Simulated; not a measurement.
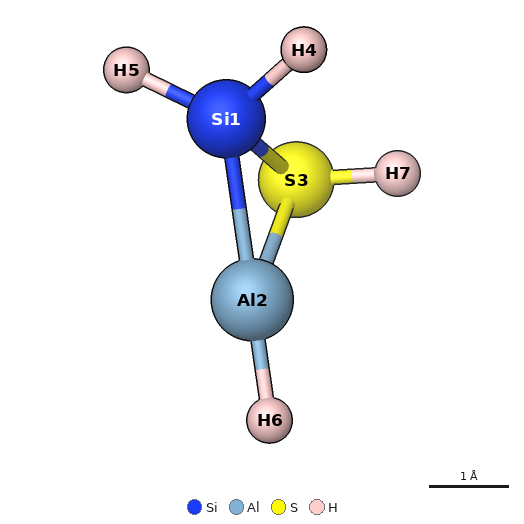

The view is orthographic, and the bar gives the scale. State: charge +1, singlet. The geometry was computed by an optimisation with PBE0-D4/def2-TZVP. No frequency run is at hand to confirm it as a minimum.

Give an XYZ file in the frame of the picture: x to the right, y up, z towards the viewer, origin at the mean of the atomic positions.

```xyz
7
AlH4SSi
Si  -0.53   0.88   0.54
Al  -0.19  -1.44   0.31
S    0.37   0.10  -1.44
H    0.47   1.76   1.19
H   -1.80   1.50   0.15
H    0.03  -2.98   0.31
H    1.67   0.18  -1.06
```

Time and hardware: the PBE0-D4/def2-TZVP run behind this (7 atoms in its input) took 16 s (wall time) on 2 threads of Arm Neoverse V2. The host was shared, so the time is rough. The program was a development build.
